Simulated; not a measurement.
# What other settings do to the phonons of KNaLi2S2 (built on the sites of a database entry of KLiS)

Wanted: the effect of changed and faulty phonon settings on KNaLi2S2 (built on the sites of a database entry of KLiS).

Program: an electronic-structure code. Level of theory: DFT PBEsol, scalar-relativistic, plane waves, PAW. Results are calculated unless marked as measured.

The structure was built from a prototype and need not be the compound's stable phase.

### 1. The starting structure

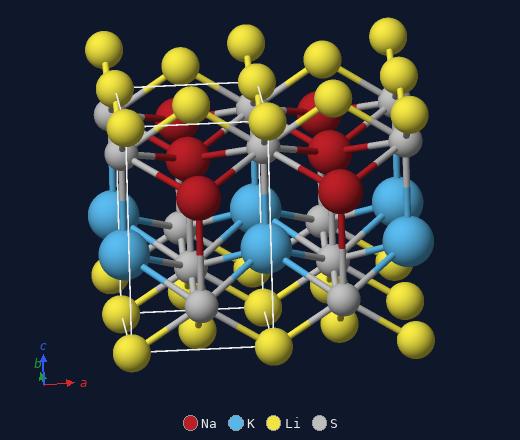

Start, viewed slightly off an axis; sodium red, potassium blue, lithium yellow, sulfur light grey. 2×2×1 cells are drawn. Some periodic images of atoms are drawn too.

Structure file:

```cif
data_structure
_symmetry_space_group_name_H-M 'P 1'
_symmetry_Int_Tables_number 1
_cell_length_a 4.1352
_cell_length_b 4.1352
_cell_length_c 6.8049
_cell_angle_alpha 90.000
_cell_angle_beta 90.000
_cell_angle_gamma 90.000
_cell_volume 116.36
loop_
_atom_site_label
_atom_site_type_symbol
_atom_site_fract_x
_atom_site_fract_y
_atom_site_fract_z
_atom_site_occupancy
Na1 Na 0.50000 0.00000 0.67080 1
K2 K 0.00000 0.50000 0.34814 1
Li3 Li 0.50000 0.50000 0.99681 1
Li4 Li 0.00000 0.00000 0.99681 1
S5 S 0.50000 0.00000 0.19186 1
S6 S 0.00000 0.50000 0.79558 1
```

### 2. Linear response at the zone centre

The cell comes from relaxations at this level that are not shown. The zone centre comes first: it holds the modes that light can see, as far as symmetry allows. The response to a homogeneous field gives the Born charges and the dielectric tensor.

The input, input.yaml:

```yaml
crystal:
  lattice:
    - [4.1352312813, 0.0, 0.0]
    - [0.0, 4.1352312813, 0.0]
    - [0.0, 0.0, 6.8048681843]
  atoms:
    - { symbol: Na, position: [0.5, 0.0, 0.6707989672] }
    - { symbol: K, position: [0.0, 0.5, 0.348135152] }
    - { symbol: Li, position: [0.5, 0.5, -0.0031851452] }
    - { symbol: Li, position: [0.0, 0.0, -0.0031851452] }
    - { symbol: S, position: [0.5, 0.0, 0.1918550951] }
    - { symbol: S, position: [0.0, 0.5, 0.7955810763] }
kpoints:
  mp_grid: { grid: [6, 6, 4] }
hamiltonian:
  xc: pbesol
scf:
  occupations: { method: fixed }
output:
  eigenvalues: true
phonons:
  method: dfpt
  dielectric: true
  rigid_motions: translations
```

Run with:

```sh
> dft run input.yaml --threads 8 --pin off --max-ram 14336MiB --backend cpu --events-out ev --progress --plain --runs-dir out
```

Numbers of over 12 decimals in the logs are rounded to 6 here.

The program printed:

```text
Engine: dft, x86_64-unknown-linux-gnu
Pseudopotentials: kind: paw
Pseudopotential: Na, paw, valence charge 9, recommended cutoff 420 eV (normal), Na.paw
Pseudopotential: K, paw, valence charge 9, recommended cutoff 420 eV (normal), K.paw
Pseudopotential: Li, paw, valence charge 3, recommended cutoff 420 eV (normal), Li.paw
Pseudopotential: S, paw, valence charge 6, recommended cutoff 420 eV (normal), S.paw
Functional definition: PBEsol
  exchange = pbesol_x
  correlation = pbesol_c
Crystal: 6 atoms, lattice volume = 116.364 Å³
Basis set: ecut = 420 eV, 2271 PW (Γ), exchange–correlation on 60×60×96 points (8 copies of the dense FFT grid, shifted against one another)
Bands: 24, of which v1, the nominal top of the filled ones, is band 18 counted from 1 (17 counted from 0)
Symmetry: 8 space group operations
k-points: 76 of 144 (irreducible under 1 space group operation, time reversal used)
Non-local potential: Na, projectors of the file, l = 0: 3, l = 1: 2, l = 2: 1
Non-local potential: K, projectors of the file, l = 0: 3, l = 1: 2, l = 2: 2
Non-local potential: Li, projectors of the file, l = 0: 3, l = 1: 2, l = 2: 1
Non-local potential: S, projectors of the file, l = 0: 2, l = 1: 2, l = 2: 2
PAW form: soft (Blöchl's): semilocal exchange-correlation on the pseudo side does not see the compensation charge
PAW frozen core: Na, regenerated for the run's functional, and the local potential with it (the file was generated under x = pbe(κ = 0.804, μ = 0.219515), c = pbe(β = 0.066725))
PAW frozen core: K, regenerated for the run's functional, and the local potential with it (the file was generated under x = pbe(κ = 0.804, μ = 0.219515), c = pbe(β = 0.066725))
PAW frozen core: S, regenerated for the run's functional, and the local potential with it (the file was generated under x = pbe(κ = 0.804, μ = 0.219515), c = pbe(β = 0.066725))
PAW one-centre angular grid: Na, 110 points (default); XC on 64 Gauss nodes
PAW one-centre angular grid: K, 110 points (default); XC on 64 Gauss nodes
PAW one-centre angular grid: Li, 110 points (default); XC on 64 Gauss nodes
PAW one-centre angular grid: S, 110 points (default); XC on 64 Gauss nodes
Initial density: superposition of atomic densities (neutral atoms: chi_scale 0, normalization atom), corrected by the library's trained network
Initial wavefunctions: pseudopotential atomic-orbital guess
Functional: x = pbesol(κ = 0.804, μ = 0.123457), c = pbesol(β = 0.046)
SCF iter   1: F=—  HF=-5175.034579 eV  |F-HF|=—  |Δ(HF+E_count)|=         —  Δρ=3.87e-3  dr2=3.12e-2  ethr=1.77e-3  ⟨swp⟩=4.9  Hψ=7179  notcnv=0  defer=273
preconditioner: auto → Resta (q_TF=auto, 2.244 Å⁻¹)  ε∞=2.9  [insulator: Δε(μ)=2.634 eV  Ē_g=11.602 eV  n_scr=20 (ndim 8)  ℏωp=16.1 eV  f_vac=0.025  ε∞_Penn≈2.9]
SCF iter   2: F=—  HF=-5175.022419 eV  |F-HF|=—  |Δ(HF+E_count)|=   1.22e-2  Δρ=1.45e-3  dr2=3.76e-3  ethr=8.67e-5  ⟨swp⟩=2.6  Hψ=3130  notcnv=0  defer=302
SCF iter   3: F=—  HF=-5175.021370 eV  |F-HF|=—  |Δ(HF+E_count)|=   1.05e-3  Δρ=3.83e-4  dr2=1.35e-4  ethr=1.05e-5  ⟨swp⟩=2.5  Hψ=2764  notcnv=0  defer=302
SCF iter   4: F=—  HF=-5175.021398 eV  |F-HF|=—  |Δ(HF+E_count)|=   2.87e-5  Δρ=9.80e-5  dr2=1.71e-5  ethr=3.76e-7  ⟨swp⟩=2.9  Hψ=2811  notcnv=0  defer=274
SCF iter   5: F=—  HF=-5175.021397 eV  |F-HF|=—  |Δ(HF+E_count)|=   1.71e-6  Δρ=2.31e-5  dr2=8.22e-7  ethr=4.74e-8  ⟨swp⟩=2.0  Hψ=2762  notcnv=0  defer=123
SCF iter   6: F=—  HF=-5175.021397 eV  |F-HF|=—  |Δ(HF+E_count)|=   8.01e-7  Δρ=8.53e-6  dr2=1.00e-7  ethr=2.28e-9  ⟨swp⟩=2.0  Hψ=2477  notcnv=0  defer=123
SCF iter   7: F=—  HF=-5175.021397 eV  |F-HF|=—  |Δ(HF+E_count)|=   6.03e-8  Δρ=2.12e-6  dr2=7.73e-9  ethr=2.78e-10  ⟨swp⟩=2.0  Hψ=2472  notcnv=0  defer=123
SCF iter   8: F=—  HF=-5175.021397 eV  |F-HF|=—  |Δ(HF+E_count)|=   7.70e-9  Δρ=4.98e-7  dr2=4.93e-10  ethr=2.15e-11  ⟨swp⟩=2.0  Hψ=2529  notcnv=0  defer=123
SCF iter   9: F=-5175.021397 eV  HF=-5175.021397 eV  |F-HF|=2.36e-11  |Δ(HF+E_count)|=  3.27e-10  Δρ=1.79e-7  dr2=5.27e-11  ethr=1.00e-12  ⟨swp⟩=11.9  Hψ=11766  notcnv=0
SCF 1 converged in 9 iterations: F = -5175.021397 eV  dr2 = 5.27e-11
  greatest PAW one-centre occupation: 1.000 electrons in one spin orbital (limit 2), on the Li atom at site 3 (counted from 0), in its partial waves of l = 0
DFPT response loops at Γ: preconditioner auto → Resta (q_TF=auto, 2.244 Å⁻¹)  ε∞=4.7 (no band partly filled); β = 1.00, the filter's whole step (`scf.mixing.beta` (0.50) is not read by the response loops at its default; to damp them type it under 1.00, their step now; it binds the ground state too); Broyden in place of MSR1
── the response to a field inside a basis, on 6×6×4 k-points: an SCF that follows is theirs, and a resumed run solves both again ──
Bands: 19, of which v1, the nominal top of the filled ones, is band 18 counted from 1 (17 counted from 0)
k-points: 12 of 144 (time reversal used)
Initial density: handed on by an earlier stage of this run
Initial wavefunctions: pseudopotential atomic-orbital guess (no wavefunctions were taken with the density)
Eigensolver: Dense (12 Hₖ)
SCF iter   1: F=—  HF=-5175.015618 eV  |F-HF|=—  |Δ(HF+E_count)|=         —  Δρ=8.96e-5  dr2=1.92e-6  ethr=1.00e-1
preconditioner: auto → Resta (q_TF=auto, 2.244 Å⁻¹)  ε∞=3.7  [insulator: Δε(μ)=3.272 eV  Ē_g=9.894 eV  n_scr=20 (ndim 8)  ℏωp=16.1 eV  f_vac=0.020  ε∞_Penn≈3.7]
SCF iter   2: F=—  HF=-5175.015621 eV  |F-HF|=—  |Δ(HF+E_count)|=   2.30e-6  Δρ=4.79e-5  dr2=5.45e-7  ethr=5.32e-9
SCF iter   3: F=-5175.015622 eV  HF=-5175.015622 eV  |F-HF|=1.26e-9  |Δ(HF+E_count)|=   9.55e-7  Δρ=1.80e-6  dr2=5.33e-9  ethr=1.52e-9
SCF 1 converged in 3 iterations: F = -5175.015622 eV  dr2 = 5.33e-9
DFPT response loops at Γ: preconditioner auto → Resta (q_TF=auto, 2.244 Å⁻¹)  ε∞=4.3 (no band partly filled); β = 1.00, the filter's whole step (`scf.mixing.beta` (0.50) is not read by the response loops at its default; to damp them type it under 1.00, their step now; it binds the ground state too); Broyden in place of MSR1
WARN: field response: ε∞ stands inside a basis, on 6×6×4 points; the force constants stand on the 6×6×4 k-mesh, whose period is 13.22 times the interband length at k = (0.0000, 0.0000, 0.0000), direct gap 2.734 eV, under 14: take them and everything formed from them as unconverged, and compare with a denser kpoints.mp_grid
SCF converged after 9 iterations
Free energy (F): -5175.021397 eV
Harris-Foulkes:  -5175.021397 eV  (|F-HF|=2.36e-11)
Internal energy: -5175.021397 eV  (E = F + TS)
E sigma→0 (E₀):  -5175.021397 eV
Fermi energy:    3.370157 eV
--- Per-component energies (eV) ---
  E_band       = -477.950240
  E_kinetic    = 635.641788
  E_local      = -2293.825600  (includes V_loc(G=0)·N_el)
  E_nonlocal   = 120.183363
  E_hartree    = 790.692564
  E_xc         = -388.163565
  E_vxc        = -419.389926  (∫ρ·V_xc dr)
  E_paw        = -2222.976424  (= ΣΔE_a)
  E_vpaw       = -101.945099  (= ΣTr[D̂ρ^β])
  E_aug_tail   = 0.000031  (compensation charges beyond the density's cutoff)
  E_ewald      = -1816.860033
  E_core_change = 0.286478  (= ΣΔE_core)
  E_smearing   = -0.000000  (= −TS)
  E_closure    = -0.000000  (closes the sum)
  Σ components = -5175.021397   (vs F -5175.021397, Δ=0.00e0)
--- Band table (eV; the first three rows and the last of 76) ---
  k-point 0: bands = [... 14 lower, 2.3526, 3.0618, 3.3606, 3.3606, 6.0948, 7.6652, 8.0602, 9.5000, ... 2 higher]
  k-point 1: bands = [... 14 lower, 2.3403, 2.6764, 3.3654, 3.3654, 6.6094, 7.9485, 8.0087, 9.6062, ... 2 higher]
  k-point 2: bands = [... 14 lower, 2.3282, 2.3282, 3.3702, 3.3702, 7.2823, 7.9624, 8.2637, 8.9241, ... 2 higher]
  k-point 75: bands = [... 14 lower, 2.0494, 2.1020, 2.2148, 2.2148, 7.9985, 8.8520, 8.8520, 9.2751, ... 2 higher]
--- Phonons (Γ-DFPT): 11 representative perturbations + reference, on 76 of 144 k-points (Σ response iterations 34) ---
  k mesh reduced under 1 symmetry operation, with k and −k counted as one. Each operation leaves every solved perturbation unchanged. A smaller set is not considered because the run solves the response to a homogeneous field
  ASR residual: 1.865e-4 → 0.000e0 eV/Å²; symmetrization residual: 1.411e-6 eV/Å²
  ASR residual per site (eV/Å²): 8.84e-5 1.31e-4 1.88e-5 1.88e-5 1.86e-4 1.72e-5
  Γ frequencies (cm⁻¹): 0.00 0.00 0.00 102.76 117.01 117.01 131.83 131.83 178.20 196.58 196.58 224.62 322.01 322.01 328.56 387.58 387.58 424.36
  ε∞ (high-frequency dielectric tensor):
        3.914419     0.000000     0.000000
        0.000000     3.914419     0.000000
        0.000000     0.000000     3.869838
  ε⁰ (static dielectric tensor: ions relaxed, cell fixed):
        9.874618    -0.000000     0.000000
       -0.000000     9.874618    -0.000000
        0.000000    -0.000000    12.172907
  ε⁰ − ε∞ (ionic part):
        5.960199    -0.000000     0.000000
       -0.000000     5.960199    -0.000000
        0.000000    -0.000000     8.303069
  softest optical mode at Γ: 102.76 cm⁻¹; the repairs (sum rule, projections) moved no ω² at Γ by more than (1.61 cm⁻¹)²
  Born effective charges Z* (e; rows j = field, columns β = displacement):
    site 0:
         1.16033    0.00000    0.00000
         0.00000    1.16033    0.00000
        -0.00000    0.00000    1.29564
    site 1:
         1.01165    0.00000    0.00000
         0.00000    1.01165    0.00000
        -0.00000    0.00000    1.11500
    site 2:
         0.99073    0.00000   -0.00000
         0.00000    0.90679    0.00000
        -0.00000    0.00000    0.65215
    site 3:
         0.90679    0.00000   -0.00000
         0.00000    0.99073    0.00000
        -0.00000    0.00000    0.65215
    site 4:
        -1.97727    0.00000   -0.00000
         0.00000   -1.97727    0.00000
         0.00000    0.00000   -1.86239
    site 5:
        -2.09223    0.00000    0.00000
         0.00000   -2.09223    0.00000
        -0.00000    0.00000   -1.85254
  Z* charge neutrality: 1.096e-2 e pre-enforcement
  solved inside a basis spanned on kpoints, on 6×6×4 k-points, its susceptibility summed on 8×8×6: ε∞ is read to err by 1.4e-2, Z* by 2.1e-2 e (field_mesh: kpoints solves on kpoints); Z* is corrected for what the basis lacks
  optical modes at Γ without the LO–TO term, one row a degenerate level:
      ω (cm⁻¹)  modes    IR ((D/Å)²/amu)
        102.76      1             3.7637
        117.01      2             2.6730
        131.83      2             4.2835
        178.20      1             2.0438
        196.58      2             0.5748
        224.62      1             0.5455
        322.01      2            19.6349
        328.56      1             0.0000
        387.58      2             0.6637
        424.36      1             3.8584
  optical modes at Γ + LO–TO along q̂ = [1.0000, 0.0000, 0.0000]:
      ω (cm⁻¹)  modes    IR ((D/Å)²/amu)
        102.76      1             3.7637
        117.01      1             1.3365
        121.76      1             0.0333
[...]
optical modes at Γ + LO–TO along q̂ = [0.0000, 1.0000, 0.0000]:
      ω (cm⁻¹)  modes    IR ((D/Å)²/amu)
[...]
404.73      1             9.7203
        424.36      1             3.8584
  optical modes at Γ + LO–TO along q̂ = [0.0000, 0.0000, 1.0000]:
      ω (cm⁻¹)  modes    IR ((D/Å)²/amu)
        117.01      2             2.6730
        131.83      2             4.2835
        139.73      1             0.7281
        196.58      2             0.5748
        206.18      1             1.4756
        239.08      1             2.5804
        322.01      2            19.6349
        328.56      1             0.0000
        387.58      2             0.6637
        449.47      1             5.4273
```

Elapsed: 30 s, on 8 threads of Intel Xeon Platinum 8488C (Sapphire Rapids), shared host; peak memory 1.3 GiB; 3.3 min of CPU time.

Reading the cycles: dr2 is the Hartree energy of the density residual (eV), the measure of convergence; HF is the Harris–Foulkes estimate of the energy, which meets the free energy F at convergence.

Numbers from this step:

```
gap on the k-mesh                                       : 2.725 eV
volume per atom                                         : 19.39 Å³
sum-rule residual before enforcement                    : 1.86e-4 eV/Å²
miss of the charge sum rule                             : 0.01096 e
estimated error of the dielectric tensor                : 0.01432
estimated error of the Born charges                     : 0.02058 e
point group                                             : 4mm
highest optical mode at the zone centre (no LO-TO term) : 424.4 cm⁻¹
lowest optical zone-centre mode                         : 102.8 cm⁻¹
mean high-frequency dielectric constant                 : 3.900
largest Born charge (third of the trace)                : -2.012 e
mean static dielectric constant                         : 10.64
top of the zone-centre spectrum with the field          : 449.5 cm⁻¹
```

Without the LO-TO term. Patterns of degenerate modes are one choice out of their space. The modes at Γ (shares of kinetic energy by element, %):

| mode | frequency (cm⁻¹) | symmetry | Na % | K % | Li % | S % |
| --- | --- | --- | --- | --- | --- | --- |
| 1 | 0.0 | acoustic | 16 | 28 | 10 | 46 |
| 2 | 0.0 | acoustic | 16 | 28 | 10 | 46 |
| 3 | 0.0 | acoustic | 16 | 28 | 10 | 46 |
| 4 | 102.8 | A1 | 73 | 1 | 0 | 26 |
| 5 | 117.0 | E | 81 | 12 | 1 | 6 |
| 6 | 117.0 | E | 81 | 12 | 1 | 6 |
| 7 | 131.8 | E | 2 | 43 | 4 | 51 |
| 8 | 131.8 | E | 2 | 43 | 4 | 51 |
| 9 | 178.2 | A1 | 4 | 70 | 1 | 25 |
| 10 | 196.6 | E | 0 | 17 | 5 | 78 |
| 11 | 196.6 | E | 0 | 17 | 5 | 78 |
| 12 | 224.6 | A1 | 5 | 0 | 0 | 94 |
| 13 | 322.0 | E | 0 | 0 | 84 | 16 |
| 14 | 322.0 | E | 0 | 0 | 84 | 16 |
| 15 | 328.6 | B1 | 0 | 0 | 100 | 0 |
| 16 | 387.6 | E | 0 | 0 | 96 | 3 |
| 17 | 387.6 | E | 0 | 0 | 96 | 3 |
| 18 | 424.4 | A1 | 2 | 1 | 89 | 8 |

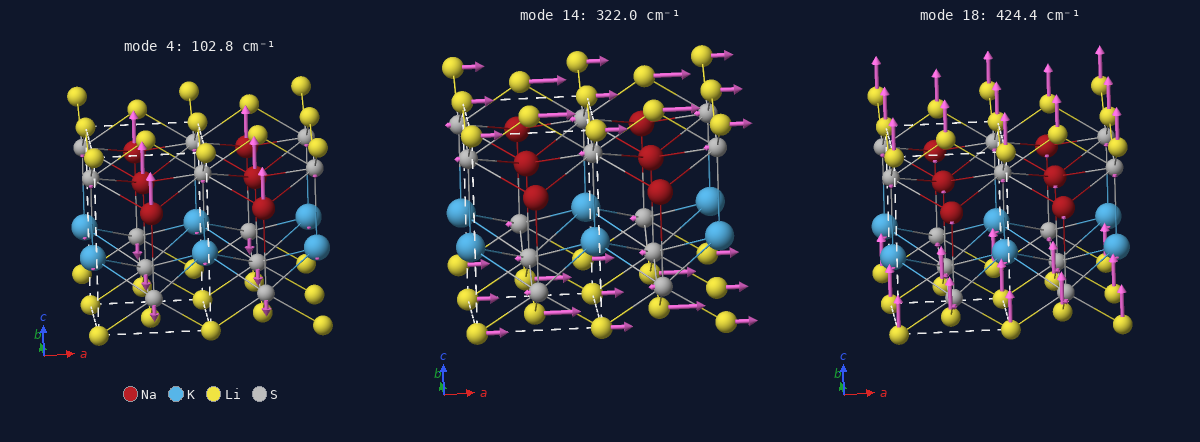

Displacement patterns of modes 4, 14 and 18 at Γ; arrows are exaggerated. 2×2×1 cells are drawn. Some periodic images of atoms are drawn too.

Before it was imposed, the acoustic sum rule was missed by 1.9e-4 eV/Å² and the charge sum rule by 0.011 e. Small misses are needed for a sound result but don't prove that mesh and cutoff are converged. The lowest optical mode is real, 103 cm⁻¹.

The log warns of the k mesh: “the force constants stand on the 6×6×4 k-mesh, whose period is 13.22 times the interband length at k = (0.0000, 0.0000, 0.0000), direct gap 2.734 eV, under 14: take them and everything formed from them as unconverged”.

[end of part 1 of 2]

[Logs are printed without paths, hosts, clocks, repeated set-up lines and the standing remarks that a program may print on its own settings, such as how far it seeks lower states.]

[Hosts, paths, dates, database ids (printed as entryN), source tags and the programs' standing remarks are cut or masked in the printed files.]
